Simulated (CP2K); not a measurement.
# Al2H4Cl2 ((H2Al-mu-Cl)2) at PM6

What is the vertical singlet–triplet gap of Al2H4Cl2 ((H2Al-mu-Cl)2) at PM6? 

Program for the calculation: CP2K 2026.2.

5 further runs of the same task are left out: 2 that didn't finish, 3 set aside as unsound or not needed.

## 1. Starting point

Al2H4Cl2: 8 atoms, total charge 0, spin state singlet. The shape comes from GFN2-xTB, which is rough for such elements, and wasn't checked as a minimum.

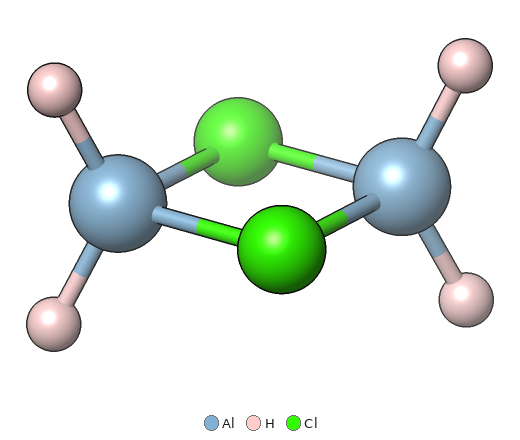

Viewed from a chosen angle; aluminium light blue, hydrogen pink, chlorine green.

## 2. Energy and forces at PM6

File run.inp:

```
&FORCE_EVAL
    METHOD Quickstep
    &DFT
        CHARGE 0
        MULTIPLICITY 1
        &QS
            METHOD PM6
            EPS_DEFAULT 1.0E-10
            &SE
                &COULOMB
                    CUTOFF [angstrom] 50
                    RC_RANGE [angstrom] 0
                &END COULOMB
                &EXCHANGE
                    CUTOFF [angstrom] 50
                    RC_RANGE [angstrom] 0
                &END EXCHANGE
            &END SE
        &END QS
        &POISSON
            PERIODIC NONE
            POISSON_SOLVER ANALYTIC
        &END POISSON
        &SCF
            SCF_GUESS ATOMIC
            EPS_SCF 1.0E-06
            MAX_SCF 40
            &OT ON
                MINIMIZER DIIS
                PRECONDITIONER FULL_ALL
            &END OT
            &OUTER_SCF
                EPS_SCF 1.0E-06
                MAX_SCF 5
            &END OUTER_SCF
        &END SCF
        &PRINT
            &MOMENTS
                PERIODIC F
                REFERENCE COM
                MAX_MOMENT 1
            &END MOMENTS
            &MO_CUBES
                NLUMO 3
                NHOMO -1
                WRITE_CUBE F
            &END MO_CUBES
            &HIRSHFELD OFF
            &END HIRSHFELD
        &END PRINT
    &END DFT
    &SUBSYS
        &CELL
            ABC [angstrom] 13 14.9 15.2
            PERIODIC NONE
        &END CELL
        &COORD
            Al    -0.131810    -0.929180    -1.241440
            H     -0.384750    -0.254030    -2.602320
            H      0.007630    -2.442550    -0.993460
            Cl    -1.526110    -0.095520     0.232620
            Al     0.130510     0.928740     1.241850
            H      0.385690     0.243070     2.597010
            H     -0.004420     2.444960     1.004740
            Cl     1.523240     0.104510    -0.239000
        &END COORD
        &TOPOLOGY
            &CENTER_COORDINATES
            &END CENTER_COORDINATES
        &END TOPOLOGY
    &END SUBSYS
    &PRINT
        &FORCES ON
        &END FORCES
    &END PRINT
&END FORCE_EVAL

&GLOBAL
    PROJECT_NAME run
    RUN_TYPE ENERGY_FORCE
    PRINT_LEVEL MEDIUM
&END GLOBAL
```

On the command line:

```bash
$ OMP_NUM_THREADS=1 cp2k.psmp run.inp > run.out
```

Standard output:

```text
CP2K| version string:                                       CP2K version 2026.2
[...]
 GLOBAL| Method name                                                        CP2K
[...]
 GLOBAL| Run type                                                   ENERGY_FORCE
[...]
                             - Atoms:                                          8
[...]
                             - Spherical basis functions:                     40
[...]
 Number of electrons:                                                         24
[...]
     1 OT DIIS     0.15E+00    0.0     0.20427451       -20.8433653813 -2.08E+01
[...]
     4 OT DIIS     0.15E+00    0.0     0.00000067       -24.4767080313 -9.50E-10
  *** SCF run converged in     4 steps ***
  Core-core repulsion energy [eV]:                           1105.73911706184231
  Core Hamiltonian energy [eV]:                             -1054.62378275937840
  Two-electron integral energy [eV]:                        -1434.32086417671189
  Electronic energy [eV]:                                   -1771.78421484773412
  Total energy [eV]:                                         -666.04509778589193
  Atomic reference energy [eV]:                               665.37633483065315
  Heat of formation [kcal/mol]:                               -15.42204133937346
[...]
 SE_DIPOLE| Moment [Debye]          0.00746725       0.00173904      -0.00150765
 SE_DIPOLE| Derivative [a.u.]       0.00000000       0.00000000       0.00000000
 *** WARNING in qs_scf_post_se.F:140 :: Printing of MO cube files not ***
 *** implemented for Semi-Empirical method.                           ***
 ENERGY| Total FORCE_EVAL ( QS ) energy [hartree]            -24.476708031391155
 FORCES| Atomic forces [hartree/bohr]
 FORCES|   Atom     x               y               z               |f|
 FORCES|      1 -2.68805733E-03 -1.95668067E-02 -2.61953720E-02   3.28067538E-02
 FORCES|      2 -1.96025189E-03  6.81489071E-03 -9.46914387E-03   1.18300468E-02
 FORCES|      3  1.27054428E-03 -1.12509248E-02  3.75728318E-03   1.19295754E-02
 FORCES|      4 -3.18867128E-02 -2.01640868E-03  4.83957263E-03   3.23148545E-02
 FORCES|      5  2.80984378E-03  1.98069916E-02  2.62040941E-02   3.29676612E-02
 FORCES|      6  1.88684419E-03 -6.88941353E-03  9.45009931E-03   1.18460363E-02
 FORCES|      7 -1.30417615E-03  1.09217928E-02 -3.59749808E-03   1.15727450E-02
 FORCES|      8  3.18719659E-02  2.17987862E-03 -4.98903525E-03   3.23336443E-02
 FORCES| Sum     2.63677968E-16 -3.38271078E-16 -8.32667268E-17
 FORCES| Total atomic force                                       4.36905872E-16
[...]
```

Wall time 0.99 s (1 thread of Arm Neoverse N1, shared host); peak memory 0.14 GiB.

## 3. The triplet, same level

File calc.inp:

```
&FORCE_EVAL
 METHOD Quickstep
 &DFT
  CHARGE 0
  MULTIPLICITY 3
  UKS T
  &QS
   METHOD PM6
   EPS_DEFAULT 1.0E-10
   &SE
    &COULOMB
     CUTOFF [angstrom] 50
     RC_RANGE [angstrom] 0
    &END
    &EXCHANGE
     CUTOFF [angstrom] 50
     RC_RANGE [angstrom] 0
    &END
   &END
  &END
  &POISSON
   PERIODIC NONE
   POISSON_SOLVER ANALYTIC
  &END
  &SCF
   SCF_GUESS ATOMIC
   EPS_SCF 1.0E-06
   MAX_SCF 50
   &OT ON
    MINIMIZER DIIS
    PRECONDITIONER FULL_SINGLE_INVERSE
   &END
   &OUTER_SCF
    EPS_SCF 1.0E-06
    MAX_SCF 8
   &END
  &END
  &PRINT
   &MOMENTS
    PERIODIC F
    REFERENCE COM
    MAX_MOMENT 1
   &END
   &MO_CUBES
    NLUMO 3
    NHOMO -1
    WRITE_CUBE F
   &END
   &HIRSHFELD OFF
   &END
  &END
 &END
 &SUBSYS
  &CELL
   ABC [angstrom] 13 14.9 15.2
   PERIODIC NONE
  &END
  &COORD
   Al    -0.131810    -0.929180    -1.241440
   H     -0.384750    -0.254030    -2.602320
   H      0.007630    -2.442550    -0.993460
   Cl    -1.526110    -0.095520     0.232620
   Al     0.130510     0.928740     1.241850
   H      0.385690     0.243070     2.597010
   H     -0.004420     2.444960     1.004740
   Cl     1.523240     0.104510    -0.239000
  &END
  &TOPOLOGY
   &CENTER_COORDINATES
   &END
  &END
 &END
 &PRINT
  &FORCES ON
  &END
 &END
&END
&GLOBAL
 PROJECT calc
 RUN_TYPE ENERGY_FORCE
 PRINT_LEVEL MEDIUM
&END
```

On the command line:

```bash
$ OMP_NUM_THREADS=1 cp2k.psmp calc.inp > calc.out
```

Standard output:

```text
CP2K| version string:                                       CP2K version 2026.2
[...]
 GLOBAL| Method name                                                        CP2K
[...]
 GLOBAL| Run type                                                   ENERGY_FORCE
[...]
                             - Atoms:                                          8
[...]
                             - Spherical basis functions:                     40
[...]
 Number of electrons:                                                         13
[...]
     1 OT DIIS     0.80E-01    0.0     0.09986771       -20.8765538059 -2.09E+01
[...]
    40 OT DIIS     0.80E-01    0.0     0.00000097       -24.2379538547 -2.76E-09
  *** SCF run converged in    40 steps ***
  Core-core repulsion energy [eV]:                           1105.73911706184231
  Core Hamiltonian energy [eV]:                             -1037.26377071622574
  Two-electron integral energy [eV]:                        -1456.04722516703305
  Electronic energy [eV]:                                   -1765.28738329974226
  Total energy [eV]:                                         -659.54826623789995
  Atomic reference energy [eV]:                               665.37633483065315
  Heat of formation [kcal/mol]:                               134.39846519913687
[...]
 SE_DIPOLE| Moment [Debye]         -1.45512506      -0.67152476      -0.56306897
 SE_DIPOLE| Derivative [a.u.]       0.00000000       0.00000000       0.00000000
 *** WARNING in qs_scf_post_se.F:140 :: Printing of MO cube files not ***
 *** implemented for Semi-Empirical method.                           ***
 ENERGY| Total FORCE_EVAL ( QS ) energy [hartree]            -24.237953855189133
 FORCES| Atomic forces [hartree/bohr]
 FORCES|   Atom     x               y               z               |f|
 FORCES|      1 -8.13198131E-03 -1.65625181E-02 -2.11582700E-02   2.80734486E-02
 FORCES|      2 -9.87138661E-03  1.03151893E-02 -2.60563681E-02   2.97116428E-02
 FORCES|      3 -2.69964344E-03 -2.96129500E-02  3.21766202E-03   2.99093335E-02
 FORCES|      4 -2.63452657E-02 -1.79791479E-03  3.94293237E-03   2.66992928E-02
 FORCES|      5  3.39035189E-03  1.50104673E-02  1.92079581E-02   2.46120756E-02
 FORCES|      6  3.60599707E-03 -8.97810682E-03  1.15575340E-02   1.50726975E-02
 FORCES|      7 -4.89113479E-04  1.38506187E-02 -5.10488926E-03   1.47695214E-02
 FORCES|      8  4.05410415E-02  1.77752144E-02  1.43934408E-02   4.65478833E-02
 FORCES| Sum    -3.67761377E-16  1.52655666E-16  2.77555756E-17
 FORCES| Total atomic force                                       3.99152295E-16
[...]
```

It took 2.5 s on 1 thread of Arm Neoverse N1, shared host; peak memory 0.14 GiB.

## 4. Outcome

At PM6:

| quantity | value |
| --- | --- |
| singlet: total energy | -24.47671 Eh |
| singlet: dipole moment | 0.01 D |
| singlet: heat of formation at this unrelaxed shape | -15.4 kcal/mol |
| singlet: largest force on an atom | 1.695 eV/Å |
| triplet: total energy | -24.23795 Eh |
| triplet: dipole moment | 1.70 D |
| triplet: heat of formation at this unrelaxed shape | 134.4 kcal/mol |
| triplet: largest force on an atom | 2.394 eV/Å |
| vertical energy of the triplet above the singlet | 6.497 eV |

In words: At this shape the triplet lies 6.50 eV (627 kJ/mol) above the singlet. The largest force (singlet) is 1.70 eV/Å: the shape isn't a stationary point for this species at this level.
